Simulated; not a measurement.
Band-structure calculation, with input and output: Al₅InSb₆

- system: Al₅InSb₆ (12 atoms in the cell)
- method: DFT PBE, scalar-relativistic, plane waves, PAW, no spin polarisation

The structure was made by a generator, so it may or may not be a known phase. Figures and captions count atoms from 1; the log counts them from 0 in places.

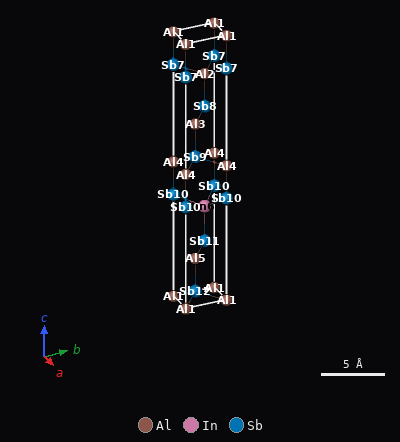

Figure 1. The structure as given in the input (ball-and-stick view of the cell of the calculation, seen slightly off an axis; atoms are numbered from 1 in the order of the input). An atom can appear more than once, as a periodic image.

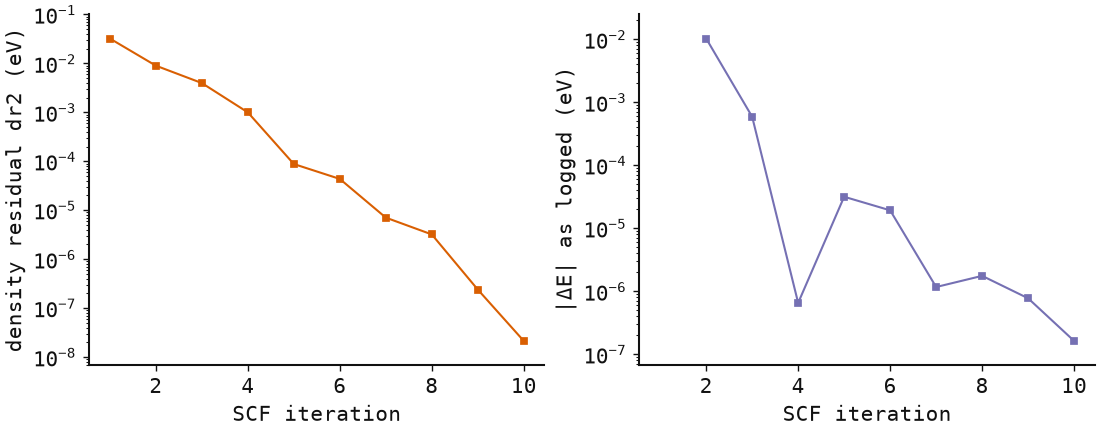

Figure 2. Convergence of the self-consistent field: density residual dr2 and size of the energy change against the SCF iteration. The residual falls at every step.

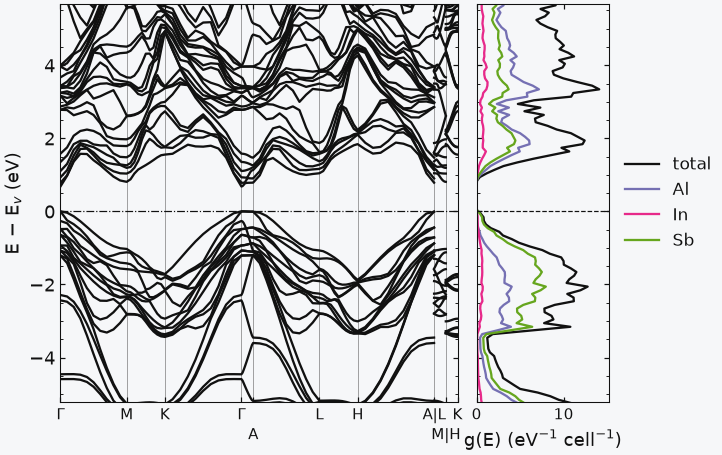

Figure 3. Band structure along Γ–M–K–Γ–A–L–H–A|L–M|H–K and density of states (projected on Löwdin-orthogonalised atomic shells), with energies from the valence-band top. There is a gap of 0.68 eV on this path, direct, at Γ.

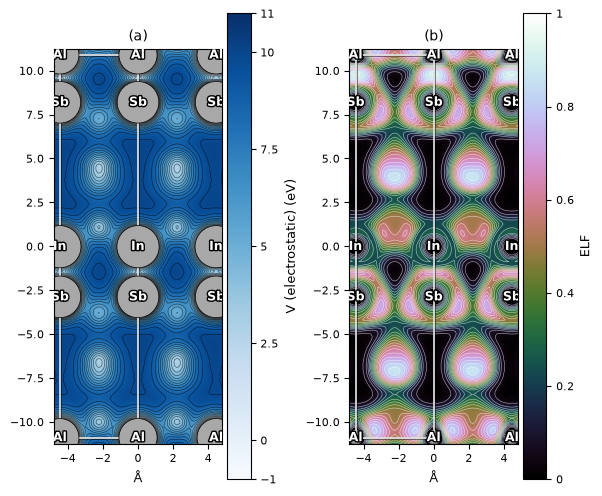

Figure 4. (a) electrostatic potential energy of an electron; (b) electron localisation function on the (010) plane of the conventional cell. Grey discs, where drawn, cover atomic cores. Atoms in the plane: Al, In and Sb. In–Sb (2.86 Å): the ELF peaks at about 0.65 between the atoms. Outside the cores the potential energy rises away from the atoms and is highest about 2.7 Å from the nearest atoms; outside the discs it spans about 10 eV, and its zero is arbitrary. Core electrons are frozen (PAW), so the fields are smoothed inside the atomic spheres.

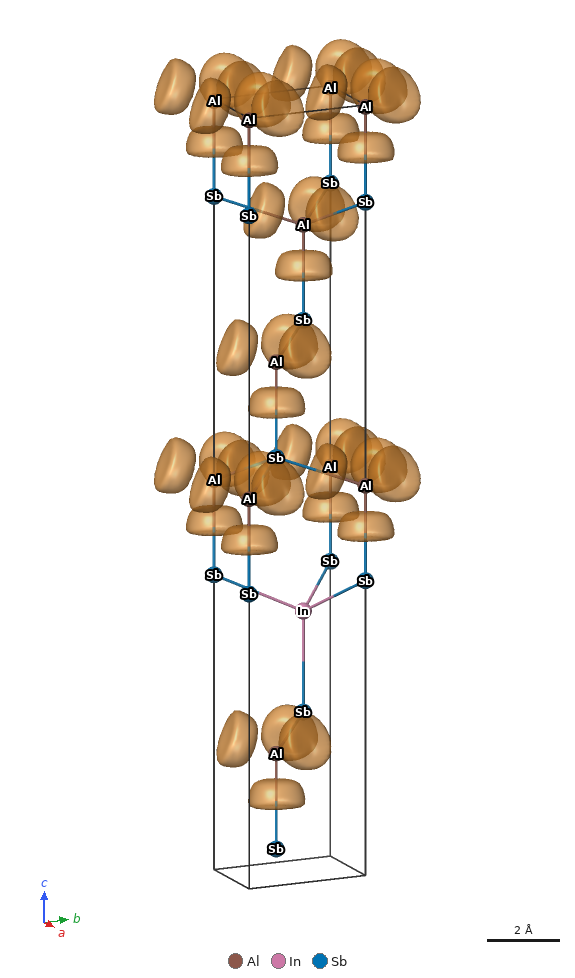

Figure 5. Isosurface of the ELF at 0.7 (orange), seen slightly off an axis. Only the valence region is drawn (cores and ρ < 0.01 e/Å³ removed). Sticks mark near contacts. The outline is the cell set on symmetry axes. Along the contacts the grid gives the following. Al–Sb (2.68 Å): the ELF peaks at about 0.90 between the atoms, which marks localised, shared-pair bonding. In–Sb (2.79 Å): the ELF peaks at about 0.65 between the atoms.

These pictures come from the run below.

### The input
```yaml
crystal:
  lattice:
    - [4.4495134353, 0.0, 0.0]
    - [-2.2247567176, 3.8533916694, 0.0]
    - [0.0, 0.0, 21.7912279]
  atoms:
    - { symbol: Al, position: [0.0, 0.0, 0.997356] }
    - { symbol: Al, position: [0.3333333333, 0.6666666667, 0.833425] }
    - { symbol: Al, position: [0.6666666667, 0.3333333333, 0.66947] }
    - { symbol: Al, position: [0.0, 0.0, 0.505633] }
    - { symbol: Al, position: [0.6666666667, 0.3333333333, 0.161452] }
    - { symbol: In, position: [0.3333333333, 0.6666666667, 0.332322] }
    - { symbol: Sb, position: [0.0, 0.0, 0.873601] }
    - { symbol: Sb, position: [0.3333333333, 0.6666666667, 0.709678] }
    - { symbol: Sb, position: [0.6666666667, 0.3333333333, 0.545672] }
    - { symbol: Sb, position: [0.0, 0.0, 0.382592] }
    - { symbol: Sb, position: [0.3333333333, 0.6666666667, 0.20122] }
    - { symbol: Sb, position: [0.6666666667, 0.3333333333, 0.03758] }
basis:
  ecutwfc: 420
kpoints:
  mp_grid: { grid: [6, 6, 2] }
  band_path:
    path:
      - [[0.0, 0.0, 0.0], [0.5, 0.0, 0.0], [0.33333333, 0.33333333, 0.0], [0.0, 0.0, 0.0], [0.0, 0.0, 0.5], [0.5, 0.0, 0.5], [0.33333333, 0.33333333, 0.5], [0.0, 0.0, 0.5]]
      - [[0.5, 0.0, 0.5], [0.5, 0.0, 0.0]]
      - [[0.33333333, 0.33333333, 0.5], [0.33333333, 0.33333333, 0.0]]
    npoints: 10
hamiltonian:
  xc: pbe
scf:
  occupations: { method: gaussian, width: 0.02 }
  n_extra_bands: 30
output:
  forces: true
  stress: true
  eigenvalues: true
  populations: true
  dos: { projected: true, de: 0.02, nscf_kmesh: { grid: [9, 9, 3] } }
  bader: false
  write_density: true
  write_potential: true
  elf: true
  volumetric_format: npy
```

Command:
```bash
dft run input.yaml --threads 4 --pin off --max-ram 8192MiB --backend cpu --events-out ev --progress --plain --runs-dir out
```

### The program's output
```
scf.n_extra_bands = 30 over 59 filled bands (N_el = 118.0): the run solves 89 bands
Engine: dft, aarch64-unknown-linux-gnu
Pseudopotentials: kind: paw
Pseudopotential: Al, paw, valence charge 3, recommended cutoff 420 eV (normal), Al.paw
Pseudopotential: In, paw, valence charge 13, recommended cutoff 420 eV (normal), In.paw
Pseudopotential: Sb, paw, valence charge 15, recommended cutoff 420 eV (normal), Sb.paw
Functional definition: PBE
  parameter kappa = 0.804
  parameter beta = 0.06672455060314922
  exchange = pbe_x(kappa = kappa, mu = beta*pi^2/3)
  correlation = pbe_c(beta = beta)
Crystal: 12 atoms, lattice volume = 373.626 Å³
Basis set: ecut = 420 eV, 7327 PW (Γ), exchange–correlation on 60×60×300 points (8 copies of the dense FFT grid, shifted against one another)
Bands: 89, of which v1, the nominal top of the filled ones, is band 59 counted from 1 (58 counted from 0)
Symmetry: 6 space group operations
Space group: P3m1 (ITA 156), of the structure as read, at distance tolerance 7.2e-5 Å
k-points: 14 of 72 (time reversal used)
Non-local potential: Al, projectors of the file, l = 0: 2, l = 1: 2, l = 2: 1
Non-local potential: In, projectors of the file, l = 0: 2, l = 1: 2, l = 2: 2, l = 3: 2
Non-local potential: Sb, projectors of the file, l = 0: 2, l = 1: 2, l = 2: 2, l = 3: 2
PAW form: soft (Blöchl's): semilocal exchange-correlation on the pseudo side does not see the compensation charge
PAW one-centre angular grid: Al, 110 points (default); XC on 64 Gauss nodes
PAW one-centre angular grid: In, 590 points (default); XC on 64 Gauss nodes
PAW one-centre angular grid: Sb, 590 points (default); XC on 64 Gauss nodes
Initial density: superposition of atomic densities (neutral atoms: chi_scale 0, normalization atom), corrected by the library's trained network
Initial wavefunctions: pseudopotential atomic-orbital guess
Functional: x = pbe(κ = 0.804, μ = 0.2195149727645171), c = pbe(β = 0.06672455060314922)
SCF iter   1: F=—  HF=-47194.116972 eV  |F-HF|=—  |Δ(HF+E_count)|=         —  Δρ=1.79e-3  dr2=3.23e-2  ethr=1.77e-3  ⟨swp⟩=6.8  Hψ=5683  notcnv=0  defer=141
preconditioner: auto → Resta (q_TF=auto, 2.251 Å⁻¹)  ε∞=2.8  [insulator: Δε(μ)=0.722 eV  Ē_g=10.792 eV  σ=0.020 eV  W_gap=1.00  n_scr=80 (ndim 8)  ℏωp=14.6 eV  f_vac=0.033  D(μ)=0.00/eV (n_scr^D=0)  ε∞_Penn≈2.8]
SCF iter   2: F=—  HF=-47194.106674 eV  |F-HF|=—  |Δ(HF+E_count)|=   1.03e-2  Δρ=1.02e-3  dr2=9.00e-3  ethr=2.74e-5  ⟨swp⟩=2.3  Hψ=1990  notcnv=0  defer=323
SCF iter   3: F=—  HF=-47194.106085 eV  |F-HF|=—  |Δ(HF+E_count)|=   5.90e-4  Δρ=3.91e-4  dr2=3.97e-3  ethr=7.63e-6  ⟨swp⟩=2.0  Hψ=1406  notcnv=0  defer=323
SCF iter   4: F=—  HF=-47194.106084 eV  |F-HF|=—  |Δ(HF+E_count)|=   6.55e-7  Δρ=2.29e-4  dr2=1.00e-3  ethr=3.36e-6  ⟨swp⟩=2.0  Hψ=1176  notcnv=0  defer=323
SCF iter   5: F=—  HF=-47194.106052 eV  |F-HF|=—  |Δ(HF+E_count)|=   3.17e-5  Δρ=1.12e-4  dr2=8.79e-5  ethr=8.51e-7  ⟨swp⟩=2.0  Hψ=1060  notcnv=0  defer=323
SCF iter   6: F=—  HF=-47194.106071 eV  |F-HF|=—  |Δ(HF+E_count)|=   1.93e-5  Δρ=5.87e-5  dr2=4.36e-5  ethr=7.45e-8  ⟨swp⟩=2.6  Hψ=1829  notcnv=0  defer=323
SCF iter   7: F=—  HF=-47194.106073 eV  |F-HF|=—  |Δ(HF+E_count)|=   1.17e-6  Δρ=2.79e-5  dr2=7.06e-6  ethr=3.69e-8  ⟨swp⟩=2.0  Hψ=1114  notcnv=0  defer=323
SCF iter   8: F=—  HF=-47194.106074 eV  |F-HF|=—  |Δ(HF+E_count)|=   1.76e-6  Δρ=1.14e-5  dr2=3.20e-6  ethr=5.99e-9  ⟨swp⟩=2.0  Hψ=1399  notcnv=0  defer=323
SCF iter   9: F=—  HF=-47194.106075 eV  |F-HF|=—  |Δ(HF+E_count)|=   7.75e-7  Δρ=4.47e-6  dr2=2.39e-7  ethr=2.71e-9  ⟨swp⟩=2.0  Hψ=1154  notcnv=0  defer=323
SCF iter  10: F=-47194.106075 eV  HF=-47194.106075 eV  |F-HF|=6.56e-9  |Δ(HF+E_count)|=   1.63e-7  Δρ=1.32e-6  dr2=2.13e-8  ethr=8.47e-11  ⟨swp⟩=20.4  Hψ=10535  notcnv=0
SCF 1 converged in 10 iterations: F = -47194.106075 eV  dr2 = 2.13e-8
  greatest PAW one-centre occupation: 0.995 electrons in one spin orbital (limit 2), on the Sb atom at site 9 (counted from 0), in its partial waves of l = 2
NSCF: frozen V_eff on 93 k-points
NSCF: frozen V_eff on 31 k-points
SCF converged after 10 iterations
Free energy (F): -47194.106075 eV
Harris-Foulkes:  -47194.106075 eV  (|F-HF|=6.56e-9)
Internal energy: -47194.106075 eV  (E = F + TS)
E sigma→0 (E₀):  -47194.106075 eV
Fermi energy:    6.530626 eV
--- Per-component energies (eV) ---
  E_band       = -1337.856533
  E_kinetic    = 1593.591928
  E_local      = -14130.056526  (includes V_loc(G=0)·N_el)
  E_nonlocal   = 2599.790336
  E_hartree    = 6360.281255
  E_xc         = -1238.324196
  E_vxc        = -813.667244  (∫ρ·V_xc dr)
  E_paw        = -33954.413041  (= ΣΔE_a)
  E_vpaw       = -3308.071992  (= ΣTr[D̂ρ^β])
  E_aug_tail   = 0.000006  (compensation charges beyond the density's cutoff)
  E_ewald      = -8424.975838
  E_smearing   = -0.000000  (= −TS)
  E_closure    = 0.000000  (closes the sum)
  Σ components = -47194.106075   (vs F -47194.106075, Δ=0.00e0)
--- Forces (eV/Å), atoms counted from 1 ---
  atom   1  Al     0.00000000     0.00000000     0.00110325
  atom   2  Al     0.00000000     0.00000000     0.00108151
  atom   3  Al    -0.00000000     0.00000000     0.00120645
  atom   4  Al    -0.00000000    -0.00000000     0.00299560
  atom   5  Al     0.00000000     0.00000000    -0.00012333
  atom   6  In     0.00000000    -0.00000000    -0.00247511
  atom   7  Sb     0.00000000     0.00000000    -0.00091628
  atom   8  Sb     0.00000000    -0.00000000    -0.00151448
  atom   9  Sb     0.00000000    -0.00000000    -0.00107842
  atom  10  Sb     0.00000000     0.00000000     0.00215035
  atom  11  Sb     0.00000000     0.00000000    -0.00132797
  atom  12  Sb    -0.00000000     0.00000000    -0.00109647
  max |Σ_I F_I| component: 5.10e-6 eV/Å
--- Stress (GPa, compression-positive) ---
       -0.004263       0.000000       0.000000
        0.000000      -0.004263       0.000000
        0.000000       0.000000      -0.001698
  P = ⅓ Tr σ = -0.0034 GPa (-0.034 kbar)
--- Band table (eV; the first three rows and the last of 14) ---
  k-point 0: bands = ["-22.3381", "-22.3239", "-22.3239", "-22.3057", "-22.3057", "-22.2713", "-22.2709", "-22.2709", "-22.2700", "-22.2697", "-22.2692", "-22.2692", "-22.2687", "-22.2687", "-22.2679", "-22.2666", "-22.2666", "-22.2546", "-22.2546", "-22.2534", "-22.2534", "-22.2529", "-22.2529", "-22.2510", "-22.2510", "-22.1576", "-22.1576", "-22.1565", "-22.1394", "-22.1394", "-8.2790", "-8.2581", "-8.2581", "-8.1847", "-8.1847", "-4.5176", "-4.2928", "-4.2589", "-3.6733", "-3.6567", "-3.2252", "0.6787", "1.5986", "1.7310", "3.7550", "3.9008", "4.9817", "4.9817", "5.1174", "5.1174", "5.2571", "5.2571", "5.5464", "5.5464", "5.7051", "5.7051", "5.9274", "6.1900", "6.1900", "6.8708", "6.9719", "7.1216", "7.2960", "7.5427", "7.7692", "8.9708", "8.9708", "9.0619", "9.3545", "9.3545", "9.4374", "9.4374", "9.5646", "9.5646", "9.6219", "9.6219", "9.8585", "10.1540", "10.1540", "10.1853", "12.1356", "12.2459", "12.3660", "12.4329", "12.8767", "12.8767", "12.9889", "12.9889", "13.1721"]
  k-point 1: bands = ["-22.3381", "-22.3239", "-22.3239", "-22.3057", "-22.3057", "-22.2713", "-22.2709", "-22.2709", "-22.2699", "-22.2697", "-22.2692", "-22.2692", "-22.2687", "-22.2687", "-22.2679", "-22.2666", "-22.2666", "-22.2546", "-22.2546", "-22.2534", "-22.2534", "-22.2529", "-22.2529", "-22.2510", "-22.2510", "-22.1576", "-22.1576", "-22.1565", "-22.1394", "-22.1394", "-8.2790", "-8.2581", "-8.2581", "-8.1847", "-8.1847", "-4.4743", "-4.4358", "-4.0123", "-3.9871", "-3.3637", "-3.3531", "0.8997", "1.0007", "2.5875", "2.7360", "4.9896", "4.9896", "5.0013", "5.0878", "5.0878", "5.1139", "5.3132", "5.3132", "5.4770", "5.4770", "5.7474", "5.7474", "6.1820", "6.1820", "6.9760", "7.0910", "7.3216", "7.3966", "7.4479", "7.6604", "9.0479", "9.0479", "9.1485", "9.1718", "9.1718", "9.3120", "9.5632", "9.5632", "9.5764", "9.5764", "9.5926", "9.5926", "10.1556", "10.1556", "11.0295", "11.3399", "12.4054", "12.4673", "12.6046", "12.6351", "12.9048", "12.9048", "12.9527", "12.9527"]
  k-point 2: bands = ["-22.3376", "-22.3242", "-22.3238", "-22.3057", "-22.3050", "-22.2715", "-22.2708", "-22.2702", "-22.2697", "-22.2694", "-22.2689", "-22.2686", "-22.2685", "-22.2681", "-22.2675", "-22.2665", "-22.2659", "-22.2548", "-22.2545", "-22.2535", "-22.2532", "-22.2531", "-22.2527", "-22.2511", "-22.2507", "-22.1577", "-22.1571", "-22.1561", "-22.1395", "-22.1391", "-8.2894", "-8.2552", "-8.2518", "-8.1880", "-8.1838", "-4.3076", "-4.0923", "-4.0487", "-3.4901", "-3.4757", "-3.0667", "0.7719", "1.5674", "1.7054", "3.1167", "3.3515", "3.6989", "3.8195", "4.0484", "4.3095", "4.5768", "4.7114", "4.7636", "4.9500", "5.0431", "5.2012", "5.4965", "5.6363", "5.8691", "7.7939", "7.9390", "7.9996", "8.0454", "8.1423", "8.4075", "8.9192", "9.1164", "9.4182", "9.4840", "9.5572", "9.6280", "9.6781", "9.8850", "10.0582", "10.0805", "10.4000", "10.5070", "10.5602", "10.5785", "10.9339", "10.9838", "11.3879", "11.9816", "12.2450", "12.4468", "12.5979", "12.7052", "13.2492", "13.3912"]
  k-point 13: bands = ["-22.3360", "-22.3247", "-22.3241", "-22.3043", "-22.3038", "-22.2707", "-22.2704", "-22.2696", "-22.2685", "-22.2680", "-22.2677", "-22.2674", "-22.2671", "-22.2671", "-22.2659", "-22.2652", "-22.2649", "-22.2549", "-22.2548", "-22.2534", "-22.2531", "-22.2530", "-22.2526", "-22.2509", "-22.2507", "-22.1570", "-22.1568", "-22.1548", "-22.1388", "-22.1388", "-8.3229", "-8.2416", "-8.2406", "-8.1881", "-8.1861", "-2.8892", "-2.8874", "-2.8870", "-2.8835", "-2.8257", "-2.5639", "0.7101", "0.8611", "0.8614", "0.8637", "0.8697", "0.8959", "2.8507", "2.8536", "2.8602", "2.8749", "2.9113", "3.1793", "4.1811", "4.2227", "4.2398", "4.2444", "4.2768", "4.3160", "8.0308", "8.2904", "8.3076", "8.3226", "8.3745", "8.4189", "10.4563", "10.5450", "10.6002", "10.6461", "10.6764", "10.7550", "11.1615", "11.1692", "11.1730", "11.2129", "11.3175", "11.5168", "11.7000", "11.7005", "11.7006", "11.7662", "11.8283", "12.3643", "12.6057", "12.6105", "12.6217", "12.8049", "12.9911", "13.5453"]
--- Löwdin populations: 12 sites ---
  site symbol       q [e]
     0     Al      2.9656
     1     Al      2.9652
     2     Al      2.9663
     3     Al      2.9611
     4     Al      2.9647
     5     In     13.0337
     6     Sb     14.9835
     7     Sb     14.9834
     8     Sb     14.9804
     9     Sb     14.9475
    10     Sb     14.9663
    11     Sb     14.9859
  spilling = 0.002511 (of n_electrons = 118.000000)
```

### File populations.tsv
```
# site	symbol	l	j	q
# orbitals = lowdin
# n_electrons = 118.000000
# spilling = 0.002511
0	Al	0_3S	-	1.031423
0	Al	1_3P	-	1.934161
1	Al	0_3S	-	1.031118
1	Al	1_3P	-	1.934094
2	Al	0_3S	-	1.031600
2	Al	1_3P	-	1.934742
3	Al	0_3S	-	1.028875
3	Al	1_3P	-	1.932251
4	Al	0_3S	-	1.030361
4	Al	1_3P	-	1.934309
5	In	0_5S	-	1.163959
5	In	1_5P	-	1.884627
5	In	2_4D	-	9.985152
6	Sb	0_5S	-	1.445122
6	Sb	1_5P	-	3.546067
6	Sb	2_4D	-	9.992302
7	Sb	0_5S	-	1.445148
7	Sb	1_5P	-	3.545939
7	Sb	2_4D	-	9.992306
8	Sb	0_5S	-	1.446051
8	Sb	1_5P	-	3.542061
8	Sb	2_4D	-	9.992298
9	Sb	0_5S	-	1.452576
9	Sb	1_5P	-	3.501980
9	Sb	2_4D	-	9.992946
10	Sb	0_5S	-	1.457209
10	Sb	1_5P	-	3.516283
10	Sb	2_4D	-	9.992831
11	Sb	0_5S	-	1.446785
11	Sb	1_5P	-	3.546782
11	Sb	2_4D	-	9.992317
```

### Summary

```json
{"quantity": "outcome", "value": "converged"}
{"quantity": "space group (tolerance 0.01 Å)", "value": "P3m1 (156)"}
{"quantity": "electrons treated", "value": "118"}
{"quantity": "free energy", "value": "−47194.1061 eV"}
{"quantity": "Fermi energy", "value": "6.531 eV"}
{"quantity": "gap on the k-point mesh", "value": "0.68 eV"}
{"quantity": "gap on the band path", "value": "0.68 eV"}
{"quantity": "pressure", "value": "0.00 GPa"}
{"quantity": "largest force (length of the vector)", "value": "0.003 eV/Å"}
{"quantity": "hardware", "value": "4 threads of Arm Neoverse V1, 24 GiB of memory available, shared host"}
{"quantity": "wall time", "value": "1.9 min (CPU time 7.7 min)"}
{"quantity": "peak memory", "value": "2.1 GiB"}
```

### Notes

Spin-orbit coupling is left out, which matters for Sb.
